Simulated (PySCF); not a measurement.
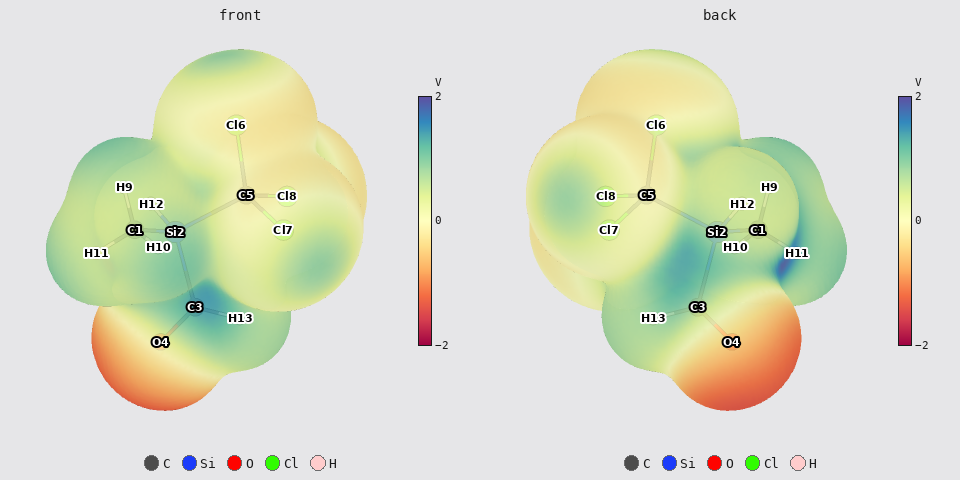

Figure. C₃H₅Cl₃OSi. The molecular electrostatic potential painted on the density surface at 0.002 e/bohr³, seen from the front and from behind; red is negative and blue positive.

Geometry: GFN2-xTB.

Theory: B3LYP/def2-SVPD, SCF density, gas phase (PySCF).

The calculation's input:

```
{"job": {"kind": "uv", "xc": "B3LYP", "basis": "def2-SVPD", "nstates": 8, "ntriplets": 3}, "charge": 0, "multiplicity": 1}
C      1.141852    -0.903941     1.032865
Si     0.445401     0.087501    -0.419383
C      0.223203     1.947545     0.043823
O      1.154031     2.650769     0.334238
C     -1.362490    -0.551674    -0.759858
Cl    -1.363084    -2.275848    -1.168915
Cl    -2.377434    -0.310440     0.679176
Cl    -2.080087     0.351303    -2.112762
H      1.256213    -1.952477     0.770687
H      0.487729    -0.847272     1.901008
H      2.115531    -0.522578     1.325289
H      1.157197    -0.042875    -1.688861
H     -0.802450     2.370473     0.044965
```

Run with:

```sh
OMP_NUM_THREADS=1 python probes_run.py task.json out
```

Q: Which sites attract a positive test charge, and which a negative one?

A: A positive charge is drawn to the negative regions and a negative charge to the positive ones. The most negative region (about −1.3 V) lies over O4, the most positive (about +1.6 V) over Si2. Cl6 shows a σ-hole: about +0.9 V at the tip opposite its bond, against about 0.0 V on its flanks. Cl7 shows a σ-hole: about +0.9 V at the tip opposite its bond, against about +0.2 V on its flanks. Cl8 shows a σ-hole: about +0.9 V at the tip opposite its bond, against about 0.0 V on its flanks. O4 is a likely acceptor of a hydrogen bond.

Q: How polar is the molecule by this calculation?

A: Its dipole moment is 1.52 D.

The TDDFT B3LYP/def2-SVPD run behind this (13 atoms in its input) needed 1.7 min of wall time on one thread of Arm Neoverse N1, with a peak memory of 0.93 GiB. The host was shared, so the time is rough.
